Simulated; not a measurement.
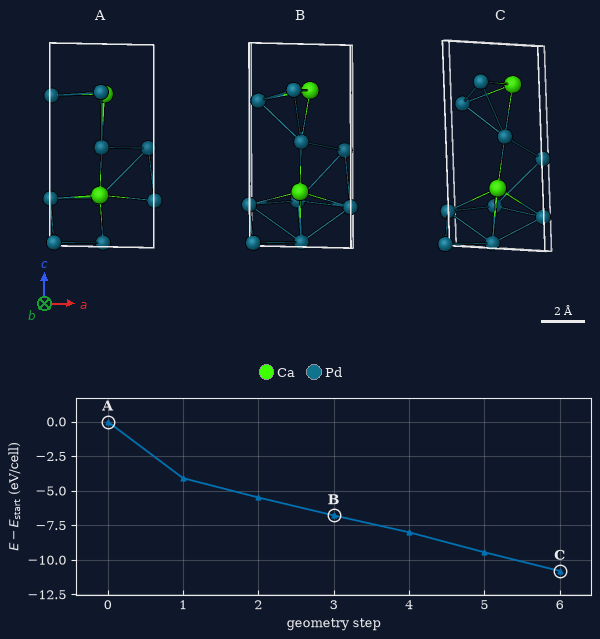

Frames of a relaxation of solid CaPd4 (a generated structure, set up in P1) (coarse preliminary run), marked on the history of the run. The picture is a ball-and-stick view of the cell of the calculation, seen along the b axis.

Theory: DFT PBE, scalar-relativistic, plane waves, PAW.

The input:
```yaml
crystal:
  lattice:
    - [-0.0486250824, 4.9438017111, 0.0598482357]
    - [-0.0172016269, 0.0598482357, 4.8183260467]
    - [9.6241285091, -0.0972501647, -0.0344032537]
  atoms:
    - { symbol: Ca, position: [0.481884856, 0.4862951057, 0.2540412458] }
    - { symbol: Ca, position: [0.5276446823, 0.4607143236, 0.7532776406] }
    - { symbol: Pd, position: [0.5120525999, 0.5279661064, 0.0193158025] }
    - { symbol: Pd, position: [0.499516323, 0.4734041191, 0.489623732] }
    - { symbol: Pd, position: [0.0079727044, 0.4867629444, 0.232753715] }
    - { symbol: Pd, position: [1.0168920646, 0.5092162121, 0.741047684] }
    - { symbol: Pd, position: [0.473017574, -0.0275093175, 0.2402366042] }
    - { symbol: Pd, position: [0.4928655903, 0.1085619427, 0.7625146116] }
    - { symbol: Pd, position: [0.0406185284, 0.0155631774, 0.0163749558] }
    - { symbol: Pd, position: [-0.052464923, -0.040974614, 0.4908140086] }
basis:
  ecutwfc: 420
kpoints:
  mp_grid: { grid: [4, 4, 2] }
hamiltonian:
  xc: pbe
scf:
  occupations: { method: gaussian, width: 0.2 }
  lower_state_search: "off"
output:
  forces: true
  stress: true
  eigenvalues: true
relax:
  adjacent_minimum: "off"
  f_tol: 0.025
  max_steps: 60
  cell: { stress_tol: 0.25 }
```

Run as
```bash
dft run input.yaml --threads 1 --pin off --max-ram 2048MiB --backend cpu --events-out ev --progress --plain --runs-dir out
```

> What happens along the run?

The run was cut off at its time limit before the relaxation converged, so the last structure is only a point on the way. The energy falls by 10.799 eV per cell of the calculation in 6 geometry steps. The largest force component goes from 22 to 2.2 eV/Å. The pressure goes from 8.04 to 4.02 GPa. The largest move relative to the cell is that of Pd6, 0.91 Å along [3 2 −1]. By element the largest moves are Pd 0.91 Å, Ca 0.89 Å. The volume changes by −13.5 %, with a 4.944 → 4.554 Å (−7.9 %), b 4.819 → 4.549 Å (−5.6 %), c 9.625 → 9.741 Å (+1.2 %), α 90.4° → 90.3°, β 91.1° → 95.5°, γ 88.6° → 80.6°. Near-neighbour distances that change, for instance: Ca2–Pd9 4.123 → 2.890 Å, Pd6–Pd8 3.772 → 2.587 Å, Ca2–Pd8 1.713 → 2.716 Å, Pd4–Pd6 3.433 → 2.615 Å. New near contacts form: Ca2–Pd8 (3.12 → 2.59 Å), Pd3–Pd5 (3.27 → 2.61 Å), Pd4–Pd6 (3.43 → 2.62 Å), Pd5–Pd9 (3.31 → 2.68 Å). Among the angles between lasting bonds that change: Ca2–Pd6–Pd8 134.0° → 81.4°, Pd3–Ca2–Pd6 94.7° → 145.7°, Pd5–Ca1–Pd5 170.5° → 120.3°. The space group stays P1 (No. 1). The run took 6.8 min on 1 thread of Arm Neoverse V1 (shared host), peak memory 0.62 GiB. From step 0 to 3: Pd atoms move most (0.44 Å), volume −4.5 %, energy −6.778 eV per cell of the calculation. From step 3 to 6: Ca2 moves most (0.52 Å), volume −9.5 %, energy −4.020 eV per cell of the calculation.

```tsv
step	E − E(0), meV/atom	largest force component, eV/Å	pressure, GPa	volume, Å³/atom
0	0.00	21.9251	8.04	22.919
1	-408.64	5.5567	1.40	22.886
2	-548.56	3.0662	0.89	22.409
3	-677.83	1.9971	0.97	21.891
4	-800.03	2.2654	1.39	21.250
5	-944.65	2.3356	2.36	20.529
6	-1079.86	2.2184	4.02	19.816
```
